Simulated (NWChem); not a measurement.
Run report: ZnHBr (charge +1), single-point calculation

- system: ZnHBr, charge +1, multiplicity 2
- method: B3LYP/def2-TZVP, UKS (NWChem 7.3.0)

The geometry is that of the parent species in another charge or spin state. The geometry comes from this level: PBE0-D4/def2-TZVP.

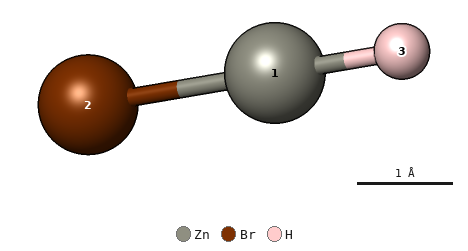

*The structure (ball-and-stick view, seen at a tilt; atoms are numbered from 1 in the order of the input). Sticks mark near contacts.*

**The input**
```
start mol
memory stack 880 mb heap 220 mb global 1100 mb
charge 1

geometry units angstroms noautosym nocenter noautoz
   Zn    -0.193800    -0.111300    -0.118200
   Br     1.589400     0.729900     0.948500
   H     -1.406500    -0.683300    -0.843500
end

basis spherical bse
   * library def2-TZVP
end

dft
   xc b3lyp
   mult 2
   grid lebedev 150 18
   convergence energy 1e-08
   maxiter 100
   mulliken
   noprint "final vectors analysis"
end

task dft energy
```

Run as:
```bash
nwchem mol.nw > mol.out
```

**Log**
```
Northwest Computational Chemistry Package (NWChem) 7.3.0
             --------------------------------------------------------

           Job information
           ---------------

    nwchem branch   = 7.3.0
    use scalapack   = T
    input           = mol.nw
    prefix          = mol.
    data base       = ./mol.db
    status          = startup
    nproc           =        1

           Memory information
           ------------------

    heap     =     28835834 doubles =      220.0 Mbytes
    stack    =    115343359 doubles =      880.0 Mbytes
    global   =    144179200 doubles =     1100.0 Mbytes (distinct from heap & stack)
    total    =    288358393 doubles =     2200.0 Mbytes
    verify   = yes
    hardfail = no

           Directory information
           ---------------------

  0 permanent = .
  0 scratch   = .

                                NWChem Input Module
                                -------------------

 Scaling coordinates for geometry "geometry" by  1.889725989
 (inverse scale =  0.529177249)

                             Geometry "geometry" -> ""
                             -------------------------

 Output coordinates in angstroms (scale by  1.889725989 to convert to a.u.)

  No.       Tag          Charge          X              Y              Z
 ---- ---------------- ---------- -------------- -------------- --------------
    1 Zn                  30.0000    -0.19380000    -0.11130000    -0.11820000
    2 Br                  35.0000     1.58940000     0.72990000     0.94850000
    3 H                    1.0000    -1.40650000    -0.68330000    -0.84350000

      Atomic Mass
      -----------

      Zn                63.929100
      Br                79.916500
      H                  1.007825

 Effective nuclear repulsion energy (a.u.)     263.1942598757

            Nuclear Dipole moment (a.u.)
            ----------------------------
        X                 Y               Z
 ---------------- ---------------- ----------------
    91.4788005182    40.6748401234    54.4392262790

            XYZ format geometry
            -------------------
     3
 geometry
 Zn                   -0.19380000    -0.11130000    -0.11820000
 Br                    1.58940000     0.72990000     0.94850000
 H                    -1.40650000    -0.68330000    -0.84350000

 ==============================================================================
                                internuclear distances
 ------------------------------------------------------------------------------
       center one      |      center two      | atomic units |  angstroms
 ------------------------------------------------------------------------------
    2 Br               |   1 Zn               |     4.23622  |     2.24171
    3 H                |   1 Zn               |     2.88075  |     1.52443
 ------------------------------------------------------------------------------
                         number of included internuclear distances:          2
 ==============================================================================

 ==============================================================================
                                 internuclear angles
 ------------------------------------------------------------------------------
        center 1       |       center 2       |       center 3       |  degrees
 ------------------------------------------------------------------------------
    2 Br               |   1 Zn               |   3 H                |   180.00
 ------------------------------------------------------------------------------
                            number of included internuclear angles:          1
 ==============================================================================

 Summary of "ao basis" -> "" (spherical)
 ------------------------------------------------------------------------------
       Tag                 Description            Shells   Functions and Types
 ---------------- ------------------------------  ------  ---------------------
 *                         def2-TZVP                  on all atoms

                                 NWChem DFT Module
                                 -----------------

                      Basis "ao basis" -> "ao basis" (spherical)
                      -----
  [basis functions not shown]

 Summary of "ao basis" -> "ao basis" (spherical)
 ------------------------------------------------------------------------------
       Tag                 Description            Shells   Functions and Types
 ---------------- ------------------------------  ------  ---------------------
 Zn                        def2-TZVP                16       48   6s5p4d1f
 Br                        def2-TZVP                16       48   6s5p4d1f
 H                         def2-TZVP                 4        6   3s1p

 Summary of "ao basis" -> "ao basis" (spherical)
 ------------------------------------------------------------------------------
       Tag                 Description            Shells   Functions and Types
 ---------------- ------------------------------  ------  ---------------------
 Zn                        def2-TZVP                16       48   6s5p4d1f
 Br                        def2-TZVP                16       48   6s5p4d1f
 H                         def2-TZVP                 4        6   3s1p

  Caching 1-el integrals
  itol2e modified to match energy
  convergence criterion.
  tol_rho modified to match energy
  convergence criterion.

            General Information
            -------------------
          SCF calculation type: DFT
          Wavefunction type:  spin polarized.
          No. of atoms     :     3
          No. of electrons :    65
           Alpha electrons :    33
            Beta electrons :    32
          Charge           :     1
          Spin multiplicity:     2
          Use of symmetry is: off; symmetry adaption is: off
          Maximum number of iterations: 100
          AO basis - number of functions:   102
                     number of shells:    36
          Convergence on energy requested:  1.00D-08
          Convergence on density requested:  1.00D-05
          Convergence on gradient requested:  5.00D-04

              XC Information
              --------------
                         B3LYP Method XC Potential
                     Hartree-Fock (Exact) Exchange  0.200
                        Slater Exchange Functional  0.800 local
                    Becke 1988 Exchange Functional  0.720 non-local
              Lee-Yang-Parr Correlation Functional  0.810
                  VWN I RPA Correlation Functional  0.190 local

             Grid Information
             ----------------
          Grid used for XC integration:  lebedev
          Radial quadrature: Mura-Knowles
          Angular quadrature: Lebedev.
          Tag              B.-S. Rad. Rad. Pts. Rad. Cut. Ang. Pts.
          ---              ---------- --------- --------- ---------
          Zn                  1.35      150          10.0      1454
          Br                  1.15      150          12.0      1454
          H                   0.35      150          12.0      1454
          Grid pruning is: on
          Number of quadrature shells:   450
          Spatial weights used:  Erf1

          Convergence Information
          -----------------------
          Convergence aids based upon iterative change in
          total energy or number of iterations.
          Levelshifting, if invoked, occurs when the
          HOMO/LUMO gap drops below (HL_TOL):  1.00D-02
          DIIS, if invoked, will attempt to extrapolate
          using up to (NFOCK): 10 stored Fock matrices.

                    Damping( 0%)  Levelshifting(0.5)       DIIS
                  --------------- ------------------- ---------------
          dE  on:    start            ASAP                start
          dE off:    2 iters        100 iters           100 iters

      Screening Tolerance Information
      -------------------------------
          Density screening/tol_rho:  1.00D-11
          AO Gaussian exp screening on grid/accAOfunc:  18
          CD Gaussian exp screening on grid/accCDfunc:  20
          XC Gaussian exp screening on grid/accXCfunc:  20
          Schwarz screening/accCoul:  1.00D-09

      Superposition of Atomic Density Guess
      -------------------------------------

 Sum of atomic energies:       -4350.70586912

 Renormalizing density from      66.00 to     65

      Non-variational initial energy
      ------------------------------

 Total energy =   -4310.594055
 1-e energy   =   -6492.269429
 2-e energy   =    1918.481113
 HOMO         =      -0.682230
 LUMO         =      -0.272498

   Time after variat. SCF:      1.4

     ---------------------------------------------
      Total Density - Mulliken Population Analysis
     ---------------------------------------------

    Atom       Charge   Shell Charges
 -----------   ------   -------------------------------------------------------
    1 Zn  30    29.13   2.00  2.00  1.24  0.74  0.73  0.20  5.99  4.91  1.09  0.19  0.00  5.97  3.21  0.83  0.02  0.00
    2 Br  35    35.45   2.00  2.00  1.22  0.72  1.21  0.81  6.00  5.99  1.67  2.98  0.83  9.22  0.75  0.04  0.01  0.00
    3 H    1     0.42   0.09  0.24  0.08  0.00

     --------------------------------------------
      Spin Density - Mulliken Population Analysis
     --------------------------------------------

    Atom       Charge   Shell Charges
 -----------   ------   -------------------------------------------------------
    1 Zn  30     0.45   0.00  0.00  0.01 -0.01  0.24  0.10  0.00  0.01  0.00  0.10  0.00  0.00  0.00 -0.00  0.00  0.00
    2 Br  35     0.17   0.00  0.00  0.00 -0.00  0.00 -0.00  0.00  0.00  0.06  0.10  0.01  0.00  0.00 -0.00 -0.00 -0.00
    3 H    1     0.38   0.08  0.22  0.08  0.00
   Time prior to 1st pass:      1.4

 Grid_pts file          = ./mol.gridpts.0
 Record size in doubles =  12289        No. of grid_pts per rec  =   3070
 Max. records in memory =    236        Max. recs in file   = *********

 Grid integrated density:      64.999998701663
 Requested integration accuracy:   0.10E-07

           Memory utilization after 1st SCF pass:
           Heap Space remaining (MW):        0.00                 375
          Stack Space remaining (MW):      115.34           115342404

   convergence    iter        energy       DeltaE   RMS-Dens  Diis-err    time
 ---------------- ----- ----------------- --------- --------- ---------  ------
 d= 0,ls=0.0,diis     1  -4353.2394066484 -4.62D+03  1.44D-02  4.02D+00     4.9
                                                     1.46D-02  3.95D+00
 Grid integrated density:      64.999997231634
 Requested integration accuracy:   0.10E-07
 d= 0,ls=0.5,diis     2  -4350.9947569082  2.24D+00  6.45D-03  1.51D+01     8.4
                                                     5.83D-03  1.46D+01
 Grid integrated density:      64.999997733339
 Requested integration accuracy:   0.10E-07
 d= 0,ls=0.5,diis     3  -4353.3993180305 -2.40D+00  4.37D-03  8.87D-01    11.7
                                                     3.63D-03  6.80D-01
 Grid integrated density:      64.999997898702
 Requested integration accuracy:   0.10E-07
 d= 0,ls=0.5,diis     4  -4353.8044077479 -4.05D-01  1.87D-03  8.35D-02    15.0
                                                     1.34D-03  4.85D-02
 Grid integrated density:      64.999997991035
 Requested integration accuracy:   0.10E-07
 d= 0,ls=0.5,diis     5  -4353.8637305131 -5.93D-02  7.79D-04  1.37D-02    18.2
                                                     6.05D-04  7.77D-03
 Grid integrated density:      64.999998025259
 Requested integration accuracy:   0.10E-07
  Resetting Diis
 d= 0,ls=0.5,diis     6  -4353.8741840440 -1.05D-02  4.24D-04  3.87D-03    21.5
                                                     3.04D-04  1.86D-03
 d= 0,ls=0.5,diis     7  -4353.8776097001 -3.43D-03  3.06D-04  1.29D-03    25.0
                                                     2.23D-04  6.17D-04
 d= 0,ls=0.5,diis     8  -4353.8788806762 -1.27D-03  1.56D-04  4.81D-04    28.6
                                                     1.14D-04  3.50D-04
 d= 0,ls=0.5,diis     9  -4353.8791936951 -3.13D-04  9.61D-05  1.29D-04    32.1
                                                     8.54D-05  1.05D-04
 d= 0,ls=0.5,diis    10  -4353.8792933790 -9.97D-05  5.00D-05  5.23D-05    35.6
                                                     4.51D-05  3.89D-05
 d= 0,ls=0.5,diis    11  -4353.8793301269 -3.67D-05  3.06D-05  1.36D-05    39.2
                                                     2.61D-05  6.88D-06
 d= 0,ls=0.5,diis    12  -4353.8793454025 -1.53D-05  2.23D-05  5.63D-06    42.7
                                                     1.66D-05  2.77D-06
 d= 0,ls=0.5,diis    13  -4353.8793524291 -7.03D-06  1.58D-05  2.03D-06    46.2
                                                     1.34D-05  1.09D-06
 d= 0,ls=0.5,diis    14  -4353.8793555846 -3.16D-06  1.15D-05  7.69D-07    49.8
                                                     9.29D-06  4.56D-07
 d= 0,ls=0.5,diis    15  -4353.8793569280 -1.34D-06  7.94D-06  2.94D-07    53.2
                                                     6.53D-06  1.89D-07
 d= 0,ls=0.5,diis    16  -4353.8793575040 -5.76D-07  5.33D-06  1.21D-07    56.8
                                                     4.73D-06  8.54D-08
 d= 0,ls=0.5,diis    17  -4353.8793577507 -2.47D-07  3.48D-06  5.88D-08    60.3
                                                     2.96D-06  4.41D-08
 d= 0,ls=0.5,diis    18  -4353.8793578539 -1.03D-07  2.17D-06  2.05D-08    64.0
                                                     1.80D-06  1.72D-08
 d= 0,ls=0.5,diis    19  -4353.8793578949 -4.10D-08  1.33D-06  8.17D-09    67.4
                                                     1.13D-06  7.49D-09
 d= 0,ls=0.5,diis    20  -4353.8793579114 -1.65D-08  8.40D-07  3.65D-09    70.8
                                                     7.24D-07  3.59D-09
 d= 0,ls=0.5,diis    21  -4353.8793579182 -6.80D-09  5.42D-07  1.41D-09    74.3
                                                     4.67D-07  1.48D-09

         Total DFT energy =    -4353.879357920987
      One electron energy =    -6571.478402586505
           Coulomb energy =     2117.041551169936
    Exchange-Corr. energy =     -162.636766380072
 Nuclear repulsion energy =      263.194259875654

 Numeric. integr. density =       65.000000225045

     Total iterative time =     76.2s

     ---------------------------------------------
      Total Density - Mulliken Population Analysis
     ---------------------------------------------

    Atom       Charge   Shell Charges
 -----------   ------   -------------------------------------------------------
    1 Zn  30    29.54   2.00  2.00  1.20  0.78  0.98  0.18  5.99  4.80  1.22  0.40  0.01  5.42  3.21  1.28  0.08  0.00
    2 Br  35    34.56   2.00  2.01  1.16  0.78  1.14  0.89  6.00  5.92  1.31  2.54  0.79  8.95  1.02  0.03  0.03  0.00
    3 H    1     0.91   0.22  0.50  0.18  0.01

     --------------------------------------------
      Spin Density - Mulliken Population Analysis
     --------------------------------------------

    Atom       Charge   Shell Charges
 -----------   ------   -------------------------------------------------------
    1 Zn  30     0.00  -0.00 -0.00  0.00  0.00 -0.00  0.00 -0.00  0.00 -0.00 -0.00 -0.00  0.01  0.00 -0.00 -0.00  0.00
    2 Br  35     1.00  -0.00  0.00  0.00 -0.00  0.00  0.01  0.00  0.01  0.26  0.58  0.15 -0.01  0.00  0.00  0.00  0.00
    3 H    1    -0.01  -0.00 -0.00 -0.00  0.00

     -------------------------------------------
      Total Density - Lowdin Population Analysis
     -------------------------------------------

    Atom       Charge   Shell Charges
 -----------   ------   -------------------------------------------------------
    1 Zn  30    29.69   2.00  2.00  1.12  0.85  0.61  0.33  5.93  4.31  1.73  0.47  0.18  5.15  3.47  1.22  0.32  0.00
    2 Br  35    34.24   2.00  2.00  1.15  0.82  0.88  0.83  5.98  5.64  1.62  2.21  1.06  8.53  1.23  0.23  0.05  0.01
    3 H    1     1.07   0.23  0.46  0.36  0.03

     ------------------------------------------
      Spin Density - Lowdin Population Analysis
     ------------------------------------------

    Atom       Charge   Shell Charges
 -----------   ------   -------------------------------------------------------
    1 Zn  30     0.05  -0.00 -0.00 -0.00 -0.00 -0.00  0.00 -0.00  0.00 -0.00  0.00  0.01  0.01  0.01 -0.00  0.02  0.00
    2 Br  35     0.95  -0.00  0.00 -0.00  0.00  0.00  0.00  0.00  0.05  0.24  0.47  0.19 -0.01  0.00  0.00  0.00  0.00
    3 H    1    -0.00  -0.00 -0.00 -0.00  0.00

   alpha - beta orbital overlaps
   -----------------------------

   alpha      1      2      3      4      5      6      7      8      9     10
    beta      1      2      3      4      5      6      7      8      9     10
 overlap   1.000  1.000  1.000  1.000  1.000  1.000  1.000  1.000  1.000  1.000

   alpha     11     12     13     14     15     16     17     18     19     20
    beta     11     12     13     14     15     16     18     17     19     20
 overlap   1.000  1.000  1.000  1.000  1.000  1.000  1.000  1.000  0.997  1.000

   alpha     21     22     23     24     25     26     27     28     29     30
    beta     21     22     23     24     25     27     26     28     29     30
 overlap   1.000  1.000  0.997  0.999  0.999  0.998  1.000  1.000  1.000  0.999

   alpha     31     32     33     34     35     36     37     38     39     40
    beta     33     31     32     34     35     36     37     38     39     40
 overlap   0.995  1.000  0.999  1.000  0.998  1.000  0.996  0.999  0.991  1.000

   alpha     41     42     43     44     45     46     47     48     49     50
    beta     41     42     41     44     45     47     46     48     49     50
 overlap   0.702  0.991  0.710  0.988  1.000  0.988  1.000  0.970  0.991  0.955

   alpha     51     52     53     54     55     56     57     58     59     60
    beta     51     52     53     54     55     56     57     58     59     60
 overlap   0.994  0.998  1.000  0.998  1.000  1.000  0.999  1.000  0.991  0.998

   alpha     61     62     63     64     65     66     67     68     69     70
    beta     61     62     63     64     65     69     68     67     66     70
 overlap   0.995  0.998  0.993  0.999  1.000  0.991  0.996  0.991  1.000  0.998

   alpha     71     72     73     74     75     76     77     78     79     80
    beta     71     72     73     74     75     76     77     78     79     80
 overlap   0.974  0.997  0.984  0.992  1.000  1.000  0.998  1.000  1.000  1.000

   alpha     81     82     83     84     85     86     87     88     89     90
    beta     81     82     83     84     85     86     87     88     89     90
 overlap   1.000  1.000  1.000  0.957  1.000  0.957  1.000  1.000  0.999  1.000

   alpha     91     92     93     94     95     96     97     98     99    100
    beta     91     92     93     94     95     96     97     98     99    100
 overlap   1.000  1.000  1.000  1.000  1.000  1.000  0.956  0.956  1.000  1.000

   alpha    101    102
    beta    101    102
 overlap   1.000  1.000

     --------------------------
     Expectation value of S2:
     --------------------------
      <S2> =      0.7525 (Exact =     0.7500)

 center of mass
 --------------
 x =   1.47694307 y =   0.65916543 z =   0.87921099

 moments of inertia (a.u.)
 ------------------
         244.136611622612        -198.439438003788        -251.634702755333
        -198.439438003788         571.184703503443        -118.704848727326
        -251.634702755333        -118.704848727326         514.269673085947

     Multipole analysis of the density
     ---------------------------------

     L   x y z        total         alpha         beta         nuclear
     -   - - -        -----         -----         ----         -------
     0   0 0 0      1.000000    -33.000000    -32.000000     66.000000

     1   1 0 0      1.555100    -46.419785    -43.503916     91.478801
     1   0 1 0      0.696013    -20.658397    -19.320430     40.674840
     1   0 0 1      0.925902    -27.626636    -25.886689     54.439226

     2   2 0 0    -16.892174   -176.555946   -167.166206    326.829977
     2   1 1 0      2.414950    -76.232705    -72.093279    150.740934
     2   1 0 1      2.666889    -98.639118    -93.808748    195.114755
     2   0 2 0    -20.063462    -46.529755    -43.115609     69.581902
     2   0 1 1      0.467353    -45.426619    -44.103593     89.997565
     2   0 0 2    -19.001821    -70.282582    -65.201851    116.482612

 Task  times  cpu:       77.6s     wall:       77.6s
 Total times  cpu:       77.7s     wall:       77.7s
```

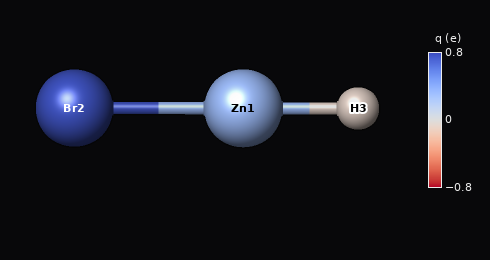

*Löwdin charges, as the colour of each atom (ball-and-stick view, seen on its broad side; atoms are numbered from 1 in the order of the input).*

By element: Zn +0.31, Br +0.76 and H −0.07 e.

**Results in brief**

- outcome: converged
- total energy: −4353.879358 hartree
- basis functions: 102
- ⟨S²⟩: 0.752
- hardware: 1 thread of Intel Xeon (Sapphire Rapids), 16 GiB of memory available, shared host
- wall time: 78 s
- peak memory: 0.13 GiB
